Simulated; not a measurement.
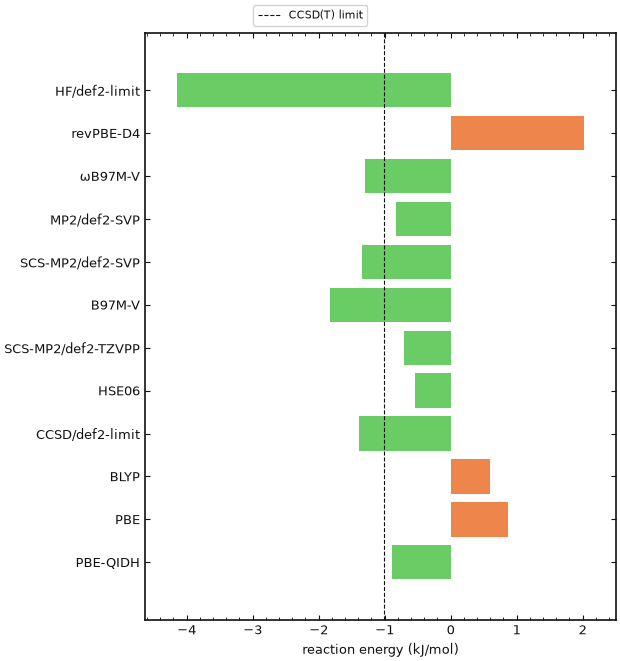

Electronic reaction energy of Si₂NH₆OF (N[SiH](F)[SiH2]O) + C₂H₅AlO ([OH][Al]1[CH2][CH2]1) → Si₂H₅O₂F (O[SiH2][SiH](O)F) + C₂H₆AlN ([NH2][Al]1[CH2][CH2]1) (SMILES in brackets) at several levels (functionals in def2-TZVPP unless a basis is named), isolated molecules at PBE0-D4 triple-zeta geometries, minima by their frequencies, no zero-point or thermal terms. The line is frozen-core CCSD(T) at the basis limit (MP2 extrapolated from triple and quadruple zeta, plus CCSD(T) less MP2 in a smaller set). PBE-QIDH holds a correlation term that converges slowly with the basis, so part of the distance to the limit is basis error. No dispersion term is added to HSE06, BLYP, PBE and PBE-QIDH. The distance of MP2/def2-SVP, SCS-MP2/def2-SVP and SCS-MP2/def2-TZVPP to the limit includes basis error.

Q: Which level comes closest to the line (CCSD(T) limit), and which misses most?

A: Closest PBE-QIDH (−0.9 kJ/mol), against −1.0 kJ/mol; farthest HF/def2-limit (−4.1 kJ/mol).

Q: What range do the values span, the line included?

A: From −4.1 kJ/mol (HF/def2-limit) to 2.0 kJ/mol (revPBE-D4).

Caveats: one conformer of each flexible molecule.
